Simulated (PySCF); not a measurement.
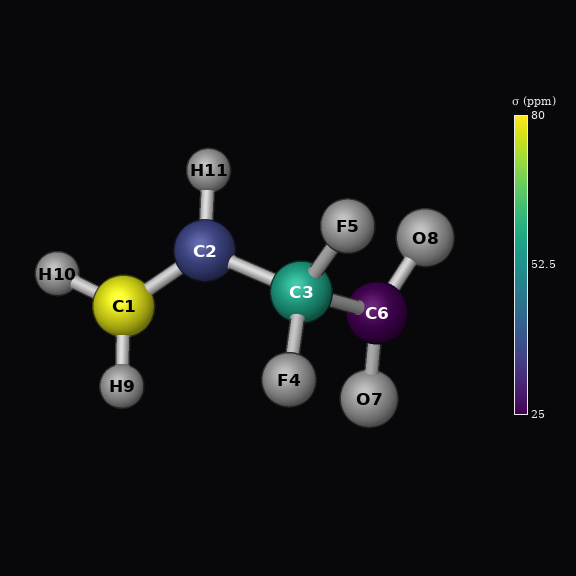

Atoms are coloured by their isotropic NMR shieldings (C only, the others grey). State: charge −1, singlet. Geometry: an end point of a reaction path computed with GFN2-xTB. Properties computed with GIAO PBE0/pcSseg-1 NMR shielding, non-relativistic, gas phase (PySCF 2.14.0).

List the isotropic NMR shieldings of the C atoms.

| atom | σ (ppm) |
| --- | --- |
| C1 | 77.5 |
| C2 | 36.8 |
| C3 | 57.0 |
| C6 | 25.1 |

Time and hardware: the PBE0/pcSseg-1 NMR shielding run behind this (11 atoms in its input) needed 13 s of wall time on one thread of Arm Neoverse V1, with a peak memory of 0.71 GiB. The host was shared with other jobs.
